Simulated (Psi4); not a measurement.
Energy and gradient calculation, with input and output: CuNH2

CuNH2, computed with HF/STO-3G, RHF (Psi4 1.11).

The geometry comes from this level: PBE0-D4/def2-TZVP.

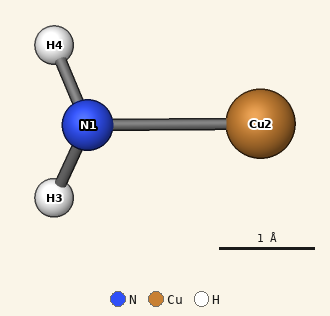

Figure 1. The input geometry (ball-and-stick view, seen on its broad side; atoms are numbered from 1 in the order of the input). Sticks mark near contacts. Bond lengths as drawn: Cu–N 1.83 Å and H–N 1.02 Å.

**Key numbers**

| quantity | value |
| --- | --- |
| outcome | converged |
| total energy | −1675.215215 hartree |
| basis functions | 25 |
| largest force | 4.085 eV/Å |
| HOMO | −6.34 eV |
| LUMO | 3.91 eV |
| dipole moment | 2.12 D |
| hardware | 1 thread of Intel Xeon @ 2.90GHz (Ice Lake), 16 GiB of memory available, shared host |
| wall time | 2.5 s |
| peak memory | 0.19 GiB |

**Input (job.in)**
```
memory 1600 MB

molecule system {
  0 1
  N
  Cu 1 R2
  H 1 R3 2 A3
  H 1 R4 3 A4 2 D4

  R2 = 1.830349
  R3 = 1.019351
  A3 = 106.9862
  R4 = 1.019355
  A4 = 104.46128
  D4 = 113.22386
  symmetry c1
}

set globals {
  basis STO-3G
  reference rhf
  puream true
  e_convergence 1e-09
  d_convergence 1e-08
  scf_type pk
}

e_tot, wfn = gradient("scf", return_wfn=True)
oeprop(wfn, "MAYER_INDICES", "MULLIKEN_CHARGES", "DIPOLE", title="SCF")
```

Launch command:
```bash
psi4 -n 1 job.in job.out
```

**The program's output**
```
Psi4 1.11 release

gradient() will perform analytic gradient computation.

   => Loading Basis Set <=

    Name: STO-3G
    Role: ORBITAL
    Keyword: BASIS

         ---------------------------------------------------------
                                   SCF
                              RHF Reference
                        1 Threads,   1525 MiB Core
         ---------------------------------------------------------

  ==> Geometry <==

    Molecular point group: c1
    Full point group: C1

    Geometry (in Angstrom), charge = 0, multiplicity = 1:

       Center              X                  Y                   Z               Mass
    ------------   -----------------  -----------------  -----------------  -----------------
         N            0.011579424856    -0.007885588057    -1.451364556898    14.003074004430
         CU           0.011579424856    -0.007885588057     0.378984443102    62.929597720000
         H            0.011579424856     0.966996374962    -1.749159149498     1.007825032230
         H           -0.895498818353    -0.365047288651    -1.749239020976     1.007825032230

  Running in c1 symmetry.

  Rotational constants: A =      9.28570  B =      0.37218  C =      0.36571 [cm^-1]
  Rotational constants: A = 278378.22628  B =  11157.71980  C =  10963.58971 [MHz]
  Nuclear repulsion =   79.397716936520553

  Charge       = 0
  Multiplicity = 1
  Electrons    = 38
  Nalpha       = 19
  Nbeta        = 19

  ==> Algorithm <==

  SCF Algorithm Type is PK.
  DIIS enabled.
  MOM disabled.
  Fractional occupation disabled.
  Guess Type is SAD.
  Energy threshold   = 1.00e-09
  Density threshold  = 1.00e-08
  Integral threshold = 1.00e-12

  ==> Primary Basis <==

  Basis Set: STO-3G
    Blend: STO-3G
    Number of shells: 13
    Number of basis functions: 25
    Number of Cartesian functions: 26
    Spherical Harmonics?: true
    Max angular momentum: 2

  ==> Integral Setup <==

  Using in-core PK algorithm.
   Calculation information:
      Number of atoms:                   4
      Number of AO shells:              13
      Number of primitives:             39
      Number of atomic orbitals:        26
      Number of basis functions:        25

      Integral cutoff                 1.00e-12
      Number of threads:                 1

  Performing in-core PK
  Using 105950 doubles for integral storage.
  We computed 3916 shell quartets total.
  Whereas there are 4186 unique shell quartets.

  ==> DiskJK: Disk-Based J/K Matrices <==

    J tasked:                  Yes
    K tasked:                  Yes
    wK tasked:                  No
    Memory [MiB]:             1144
    Schwarz Cutoff:          1E-12

  Minimum eigenvalue in the overlap matrix is 2.9174490807E-01.
  Reciprocal condition number of the overlap matrix is 1.2558425488E-01.
    Using symmetric orthogonalization.

  ==> Pre-Iterations <==

  SCF Guess: Superposition of Atomic Densities via on-the-fly atomic UHF (no occupation information).

   -------------------------
    Irrep   Nso     Nmo
   -------------------------
     A         25      25
   -------------------------
    Total      25      25
   -------------------------

  ==> Iterations <==

                        Total Energy        Delta E     RMS |[F,P]|

   @RHF iter SAD: -1672.27882686790144   -1.67228e+03   0.00000e+00
   @RHF iter   1: -1672.53492544391520   -2.56099e-01   4.16428e-02 DIIS/ADIIS
   @RHF iter   2: -1647.29360689351233    2.52413e+01   9.24814e-02 DIIS/ADIIS
   @RHF iter   3: -1674.55803575805385   -2.72644e+01   3.85304e-02 DIIS/ADIIS
   @RHF iter   4: -1675.16342463938395   -6.05389e-01   6.09122e-03 DIIS/ADIIS
   @RHF iter   5: -1675.19754817604939   -3.41235e-02   2.44308e-03 DIIS/ADIIS
   @RHF iter   6: -1675.20304077815581   -5.49260e-03   1.81877e-03 DIIS/ADIIS
   @RHF iter   7: -1675.20665151350181   -3.61074e-03   1.05922e-03 DIIS/ADIIS
   @RHF iter   8: -1675.20782878204136   -1.17727e-03   3.07076e-04 DIIS/ADIIS
   @RHF iter   9: -1675.20803969761005   -2.10916e-04   2.56345e-04 DIIS/ADIIS
   @RHF iter  10: -1675.20817729714076   -1.37600e-04   2.38568e-04 DIIS/ADIIS
   @RHF iter  11: -1675.20835379722803   -1.76500e-04   2.34078e-04 DIIS/ADIIS
   @RHF iter  12: -1675.20864042889389   -2.86632e-04   2.32190e-04 DIIS/ADIIS
   @RHF iter  13: -1675.20893393342430   -2.93505e-04   2.28571e-04 DIIS/ADIIS
   @RHF iter  14: -1675.21068372685750   -1.74979e-03   2.29592e-04 DIIS/ADIIS
   @RHF iter  15: -1675.21049666427621    1.87063e-04   1.94290e-04 DIIS/ADIIS
   @RHF iter  16: -1675.21213423292079   -1.63757e-03   7.98371e-04 DIIS/ADIIS
   @RHF iter  17: -1675.21217057460990   -3.63417e-05   6.69831e-04 DIIS/ADIIS
   @RHF iter  18: -1675.21142889111275    7.41683e-04   9.19262e-04 DIIS/ADIIS
   @RHF iter  19: -1675.21163940688916   -2.10516e-04   8.08199e-04 DIIS/ADIIS
   @RHF iter  20: -1675.21172154648661   -8.21396e-05   7.52239e-04 DIIS/ADIIS
   @RHF iter  21: -1675.21174343852908   -2.18920e-05   7.16431e-04 DIIS/ADIIS
   @RHF iter  22: -1675.21160195484390    1.41484e-04   8.13622e-04 DIIS/ADIIS
   @RHF iter  23: -1675.21160528113228   -3.32629e-06   8.18591e-04 DIIS/ADIIS
   @RHF iter  24: -1675.21230096953673   -6.95688e-04   1.07378e-04 DIIS/ADIIS
   @RHF iter  25: -1675.21232383160236   -2.28621e-05   1.02679e-04 DIIS/ADIIS
   @RHF iter  26: -1675.21235850813355   -3.46765e-05   1.02393e-04 DIIS/ADIIS
   @RHF iter  27: -1675.21244326024362   -8.47521e-05   1.03305e-04 DIIS/ADIIS
   @RHF iter  28: -1675.21287662681243   -4.33367e-04   1.00188e-04 DIIS/ADIIS
   @RHF iter  29: -1675.21322075488501   -3.44128e-04   9.76325e-05 DIIS
   @RHF iter  30: -1675.21410385489025   -8.83100e-04   8.69233e-05 DIIS
   @RHF iter  31: -1675.21449692196097   -3.93067e-04   7.31393e-05 DIIS
   @RHF iter  32: -1675.21507934938654   -5.82427e-04   1.50190e-04 DIIS/ADIIS
   @RHF iter  33: -1675.21507727579569    2.07359e-06   1.20558e-04 DIIS/ADIIS
   @RHF iter  34: -1675.21518708616031   -1.09810e-04   7.22742e-05 DIIS
   @RHF iter  35: -1675.21519812158363   -1.10354e-05   1.48594e-04 DIIS/ADIIS
   @RHF iter  36: -1675.21519731819717    8.03386e-07   1.57318e-04 DIIS/ADIIS
   @RHF iter  37: -1675.21519964245476   -2.32426e-06   1.46807e-04 DIIS/ADIIS
   @RHF iter  38: -1675.21521455376001   -1.49113e-05   6.71814e-06 DIIS
   @RHF iter  39: -1675.21521453556625    1.81938e-08   1.53339e-05 DIIS
   @RHF iter  40: -1675.21521468619972   -1.50633e-07   1.32268e-06 DIIS
   @RHF iter  41: -1675.21521468808555   -1.88584e-09   1.05913e-06 DIIS
   @RHF iter  42: -1675.21521468922629   -1.14073e-09   5.33567e-07 DIIS
   @RHF iter  43: -1675.21521469234108   -3.11479e-09   5.35140e-07 DIIS
   @RHF iter  44: -1675.21521469608092   -3.73984e-09   4.07025e-07 DIIS
   @RHF iter  45: -1675.21521470268840   -6.60748e-09   2.87563e-07 DIIS
   @RHF iter  46: -1675.21521470508992   -2.40152e-09   2.30248e-07 DIIS
   @RHF iter  47: -1675.21521470736798   -2.27806e-09   1.89142e-07 DIIS
   @RHF iter  48: -1675.21521470964149   -2.27351e-09   1.47633e-07 DIIS
   @RHF iter  49: -1675.21521471200754   -2.36605e-09   8.14090e-08 DIIS
   @RHF iter  50: -1675.21521471251162   -5.04087e-10   2.77305e-08 DIIS
   @RHF iter  51: -1675.21521471252231   -1.06866e-11   1.55530e-08 DIIS
   @RHF iter  52: -1675.21521471252549   -3.18323e-12   9.84071e-09 DIIS
  Energy and wave function converged.

  ==> Post-Iterations <==

    Orbital Energies [Eh]
    ---------------------

    Doubly Occupied:

       1A   -325.824813     2A    -40.418574     3A    -35.941829
       4A    -35.910578     5A    -35.876274     6A    -15.267881
       7A     -5.187339     8A     -3.536092     9A     -3.513160
      10A     -3.493655    11A     -1.076222    12A     -0.582036
      13A     -0.531259    14A     -0.460004    15A     -0.433669
      16A     -0.366967    17A     -0.358782    18A     -0.343462
      19A     -0.232814

    Virtual:

      20A      0.143605    21A      0.147347    22A      0.390995
      23A      0.595508    24A      0.709934    25A      0.717389

    Final Occupation by Irrep:
              A
    DOCC [    19 ]
    NA   [    19 ]
    NB   [    19 ]

  @RHF Final Energy: -1675.21521471252549

   => Energetics <=

    Nuclear Repulsion Energy =             79.3977169365205526
    One-Electron Energy =               -2490.5150465711262768
    Two-Electron Energy =                 735.9021149220800453
    Total Energy =                      -1675.2152147125254942

Computation Completed

Properties will be evaluated at   0.000000,   0.000000,   0.000000 [a0]

Properties computed using the SCF density matrix

 Multipole Moments:

 ------------------------------------------------------------------------------------
     Multipole            Electronic (a.u.)      Nuclear  (a.u.)        Total (a.u.)
 ------------------------------------------------------------------------------------

 L = 1.  Multiply by 2.5417464519 to convert [e a0] to [Debye]
 Dipole X            :          0.4882200           -0.8826157           -0.3943957
 Dipole Y            :         -0.3325094            0.6010613            0.2685519
 Dipole Z            :          4.3549547           -5.0406578           -0.6857030
 Magnitude           :                                                    0.8353782

 ------------------------------------------------------------------------------------

	total time  =          1 seconds =       0.02 minutes

         ------------------------------------------------------------
                                   SCF GRAD
         ------------------------------------------------------------

  ==> Geometry <==

    Molecular point group: c1
    Full point group: C1

    Geometry (in Angstrom), charge = 0, multiplicity = 1:

       Center              X                  Y                   Z               Mass
    ------------   -----------------  -----------------  -----------------  -----------------
         N            0.011579424856    -0.007885588057    -1.451364556898    14.003074004430
         CU           0.011579424856    -0.007885588057     0.378984443102    62.929597720000
         H            0.011579424856     0.966996374962    -1.749159149498     1.007825032230
         H           -0.895498818353    -0.365047288651    -1.749239020976     1.007825032230

  Nuclear repulsion =   79.397716936520553

  ==> Basis Set <==

  Basis Set: STO-3G
    Blend: STO-3G
    Number of shells: 13
    Number of basis functions: 25
    Number of Cartesian functions: 26
    Spherical Harmonics?: true
    Max angular momentum: 2

  ==> DirectJKGrad: Integral-Direct SCF Gradients <==

    Gradient:                    1
    J tasked:                  Yes
    K tasked:                  Yes
    wK tasked:                  No
    Integrals threads:           1
    Schwarz Cutoff:          1E-12

  -Total Gradient:
     Atom            X                  Y                   Z
    ------   -----------------  -----------------  -----------------
       1        0.011604390739    -0.007897287614    -0.078189146667
       2       -0.009212236914     0.006275380207     0.042576504301
       3       -0.006088299935    -0.006377105066     0.017808586408
       4        0.003696146109     0.007999012474     0.017804055904

	total time  =          0 seconds =       0.00 minutes

Properties will be evaluated at   0.000000,   0.000000,   0.000000 [a0]

Properties computed using the SCF density matrix

 Multipole Moments:

 ------------------------------------------------------------------------------------
     Multipole            Electronic (a.u.)      Nuclear  (a.u.)        Total (a.u.)
 ------------------------------------------------------------------------------------

 L = 1.  Multiply by 2.5417464519 to convert [e a0] to [Debye]
 Dipole X            :          0.4882200           -0.8826157           -0.3943957
 Dipole Y            :         -0.3325094            0.6010613            0.2685519
 Dipole Z            :          4.3549547           -5.0406578           -0.6857030
 Magnitude           :                                                    0.8353782

 ------------------------------------------------------------------------------------
  Mulliken Charges: (a.u.)
   Center  Symbol    Alpha    Beta     Spin     Total
       1     N     3.79133  3.79133  0.00000 -0.58266
       2    CU    14.35711 14.35711  0.00000  0.28579
       3     H     0.42578  0.42578  0.00000  0.14843
       4     H     0.42578  0.42578  0.00000  0.14843

   Total alpha = 19.00000, Total beta = 19.00000, Total charge =  0.00000

  Mayer Bond Indices:

  Irrep: 1 Size: 4 x 4

                 1                   2                   3                   4

    1     0.00000000000000     1.10660692956833     0.93811379626272     0.93811386906154
    2     1.10660692956833     0.00000000000000     0.03365836696236     0.03365719287318
    3     0.93811379626272     0.03365836696236     0.00000000000000     0.00619609121533
    4     0.93811386906154     0.03365719287318     0.00619609121533     0.00000000000000

  Atomic Valences:

 #  #
 Irrep: 1
      1:    2.982834594892587
      2:    1.173922489403874
      3:    0.977968254440417
      4:    0.977967153150048

    Psi4 run time: 0:00:01.20
```

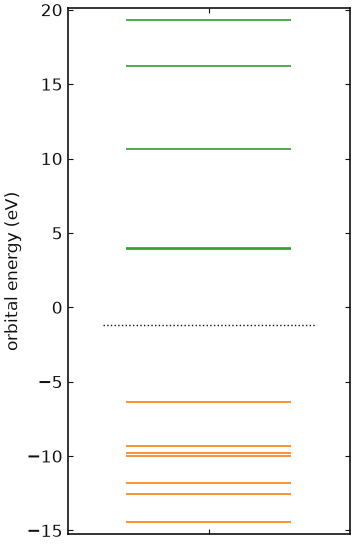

Figure 2. Orbital energies near the frontier; the dotted line parts filled from empty levels, and levels within 0.02 eV of each other stand side by side. Highest filled −6.34 eV, lowest empty 3.91 eV, 10.25 eV apart.

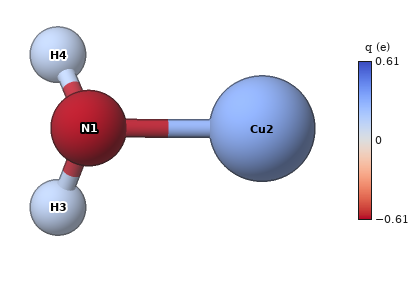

Figure 3. Mulliken charges, as the colour of each atom (ball-and-stick view, seen at a tilt; atoms are numbered from 1 in the order of the input). By element: N −0.58, Cu +0.29 and H +0.15 e.
